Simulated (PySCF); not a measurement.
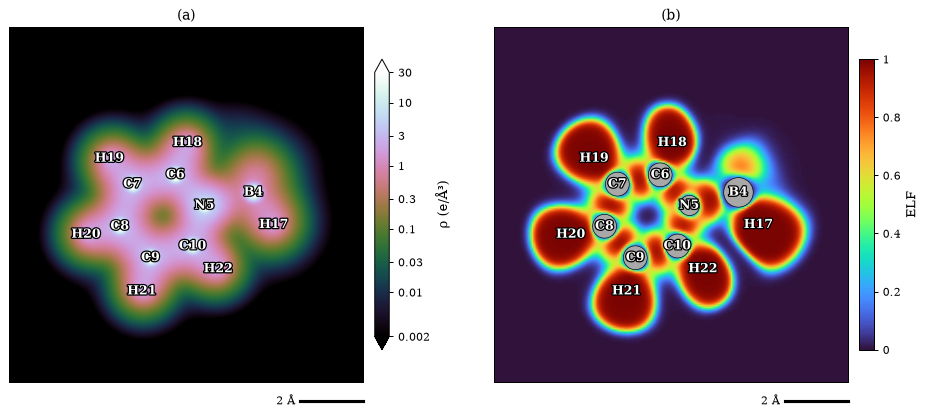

Figure 1: C7H12BNO (SMILES COC[BH2-][n+]1ccccc1). (a) total electron density; (b) electron localisation function on the plane of atoms C7, C8 and H20. Grey discs cover the atomic cores in the ELF map.

Geometry: PBE0-D3(BJ)/def2-SVP.

All numbers below come from PBE0/pcSseg-1, SCF density, gas phase, non-relativistic (PySCF).

The calculation's input:

```
{"job": {"kind": "nmr", "xc": "PBE0", "basis": "pcSseg-1"}, "charge": 0, "multiplicity": 1}
C      2.989320     1.096323    -0.324584
O      1.900446     0.568130     0.354276
C      1.746544    -0.830448     0.200995
B      0.438411    -1.356205     0.987964
N     -0.817492    -0.564389     0.383868
C     -0.938068     0.748319     0.636725
C     -1.970549     1.500052     0.094604
C     -2.906280     0.875545    -0.726484
C     -2.770387    -0.486486    -0.982125
C     -1.708655    -1.172417    -0.409223
H      3.949341     0.666757     0.028372
H      3.014366     2.183680    -0.153402
H      2.928389     0.915782    -1.418213
H      2.640149    -1.359151     0.594446
H      1.700339    -1.072611    -0.885116
H      0.467745    -1.071034     2.180070
H      0.230456    -2.547767     0.787058
H     -0.162185     1.170297     1.275209
H     -2.035433     2.564870     0.323063
H     -3.732758     1.443290    -1.159973
H     -3.477774    -1.021773    -1.617117
H     -1.540245    -2.238863    -0.565858
```

Command:

```sh
OMP_NUM_THREADS=1 python probes_run.py task.json out
```

Interpret the plot.

Answer.
- The plane passes through B, N, C and H nuclei.
- C–N (1.34 Å): the density is about 2.4 e/Å³ at the midpoint; the ELF peaks at about 0.90 between the atoms: a covalent bond.
- C–C (1.39 Å): ρ at the midpoint is about 2.1 e/Å³; the ELF peaks at about 0.95 between the atoms (a covalent bond).
- B–N (1.60 Å): ρ is about 1.2 e/Å³ halfway; the ELF peaks at about 0.95 between the atoms (a shared but strongly polarised pair).
- C–H (1.09 Å): the density is about 2.1 e/Å³ at the midpoint; the ELF climbs to about 1 towards the hydrogen, as it does in any bond to H (an ordinary covalent bond to hydrogen).
- B–H (1.23 Å): ρ is about 1.1 e/Å³ halfway; the ELF climbs to about 1 towards the hydrogen (a covalent bond by its length).

Run time: the PBE0/pcSseg-1 NMR shielding run behind this (22 atoms in its input) took 65 s (wall time) on one thread of Arm Neoverse V2, with a peak memory of 1.1 GiB. The host was shared, so the time is rough.
